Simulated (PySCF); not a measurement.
C$_{3}$H$_{9}$NSi (SMILES C1C[SiH2]CN1)

```xyz
14

C     0.6835   -1.1260   -0.2100
C     1.2795    0.2694    0.0120
Si   -0.1724    1.4465   -0.3316
C    -1.3813    0.1259    0.3183
N    -0.7689   -1.1492   -0.0256
H     1.1694   -1.8615    0.4413
H     0.8794   -1.4331   -1.2466
H     2.1556    0.4095   -0.6158
H     1.6077    0.3749    1.0474
H    -0.3491    1.7445   -1.7534
H    -0.1533    2.6668    0.4769
H    -2.3751    0.1598   -0.1351
H    -1.5254    0.2487    1.4032
H    -1.0498   -1.8762    0.6191
```

Geometry: GFN2-xTB.

All numbers below come from PBE0/pcSseg-1, SCF density, in a tetrahydrofuran solvent model, non-relativistic in PySCF 2.14.0.

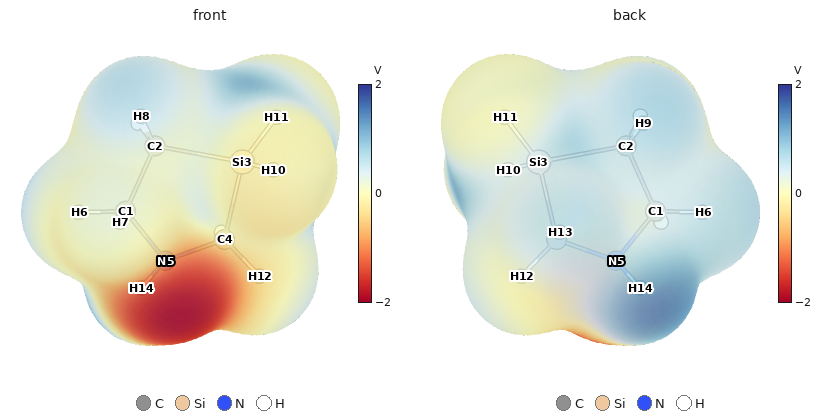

Figure 1. The molecular electrostatic potential painted on the density surface at 0.002 e/bohr³, seen from the front and from behind; the colour scale runs from red (negative) to blue (positive).

Question: Which sites attract a positive test charge, and which a negative one?

Answer: A positive charge is drawn to the negative regions and a negative charge to the positive ones. The most negative region (about −1.9 V) lies over N5, the most positive (about +1.4 V) over H14. N5 is a likely acceptor of a hydrogen bond.

Question: What dipole moment does the calculation give?

Answer: Its dipole moment is 1.54 D.

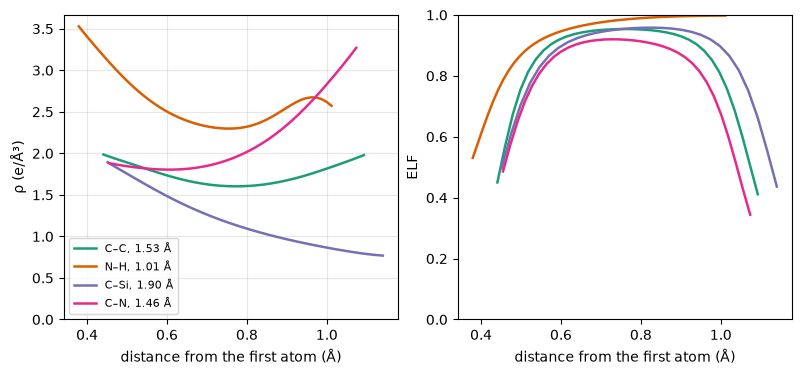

Figure 2. Total electron density and ELF along straight lines between neighbouring atoms. The curves leave out the atomic cores.

Question: What can be read from the curves?

Answer: C–C (1.53 Å): the density is about 1.6 e/Å³ at the midpoint; the ELF peaks at about 0.95 between the atoms; a covalent bond.
N–H (1.01 Å): ρ at the midpoint is about 2.8 e/Å³; the ELF climbs to about 1 towards the hydrogen, as it does in any bond to H: a covalent bond by its length.
C–Si (1.90 Å): ρ at the midpoint is about 0.91 e/Å³; the ELF peaks at about 0.95 between the atoms; a covalent bond.
C–N (1.46 Å): the density is about 1.9 e/Å³ at the midpoint; the ELF peaks at about 0.90 between the atoms, as expected for localised, covalent bonding.

Run time: the PBE0/pcSseg-1 NMR shielding run behind this (14 atoms in its input) took 16 s of wall time on one thread of Arm Neoverse V1, with a peak memory of 0.7 GiB. The host was shared, so the time is rough.
